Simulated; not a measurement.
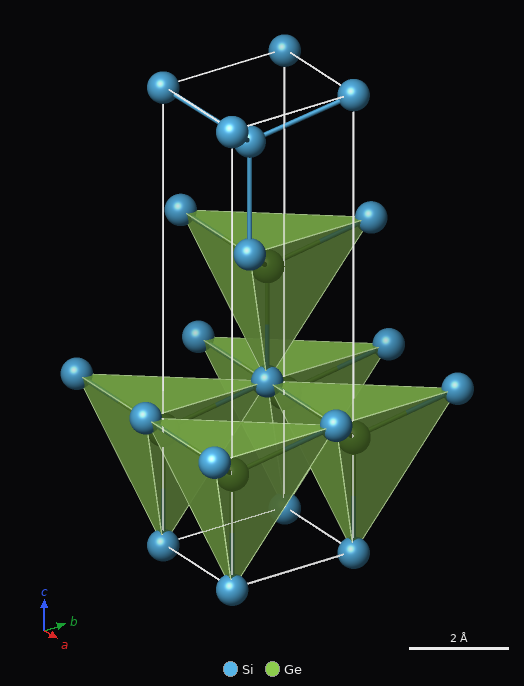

Structure drawing (polyhedral), viewed slightly off an axis. Thin lines show the conventional unit cell, with boundary atoms drawn in all their periodic places. A few atoms beyond the faces are included.

Si2Ge, space group P3m1 (No. 156), a = 3.90 Å, b = 3.90 Å, c = 9.54 Å, α = 90.00°, β = 90.00°, γ = 120.00°.

Computational set-up: difference of finished runs, DFT, r2SCAN, plane waves, PAW, wavefunction cutoff 500 eV.

Does it come out as a metal, or with a gap?

A semiconductor at this level, with a gap of 0.74 eV.

Source of the structure: a structure type filled with these elements by a generator (whether the compound takes this form wasn't checked). Earlier steps of the study, as a rule a relaxation of our own, may have changed the cell and positions, so they can lie some per cent off the listed ones. It was run through an electronic-structure code as a DFT input.
